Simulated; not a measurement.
# NiAl/MgO/NiAl, plane by plane

A film of MgO between NiAl on both sides, with empty space beyond the electrodes. The atoms were relaxed with PBE.

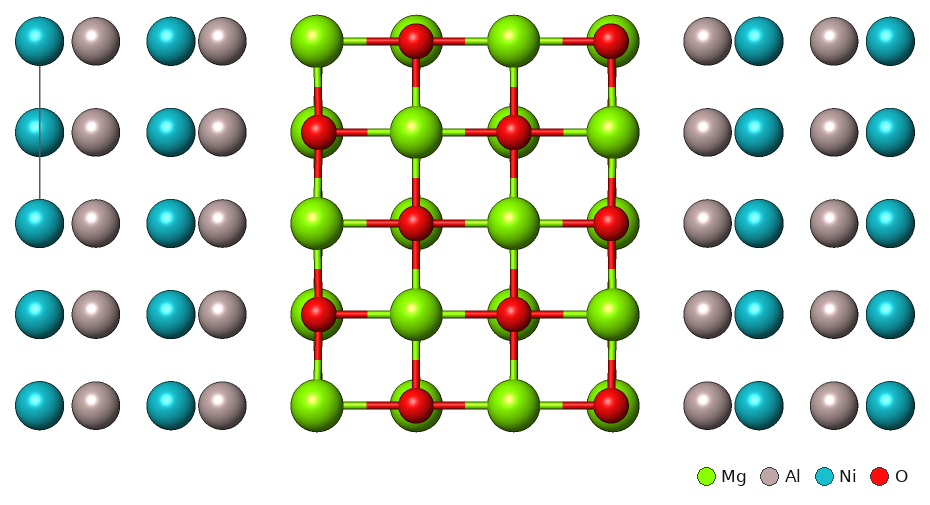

MgO has the rock-salt structure here. Left to right the picture shows four planes of NiAl, four planes that hold Mg and O, and four planes of NiAl. From its first to its last plane the MgO film measures 6.60 Å. On both sides the electrode's nearest plane stands 2.14 Å away. To share one net in the plane, the materials are stretched (+) or compressed (−) along the interface: MgO by −3.8 %.

| plane | atoms | distance to the next (Å) |
| --- | --- | --- |
| 1 | 2 Ni | 1.26 |
| 2 | 2 Al | 1.68 |
| 3 | 2 Ni | 1.15 |
| 4 | 2 Al | 2.14 |
| 5 | 2 O and 2 Mg | 2.20 |
| 6 | 2 O and 2 Mg | 2.19 |
| 7 | 2 O and 2 Mg | 2.20 |
| 8 | 2 O and 2 Mg | 2.14 |
| 9 | 2 Al | 1.15 |
| 10 | 2 Ni | 1.68 |
| 11 | 2 Al | 1.26 |
| 12 | 2 Ni |  |

Run time: 5.3 s on 1 × NVIDIA GB200 (shared by up to 2 runs) with 8 threads of Arm Neoverse V2, shared host (relaxation of atoms, PBE, MgAlNiO, 32 atoms, k-mesh 6×6×1, cutoff 420 eV).
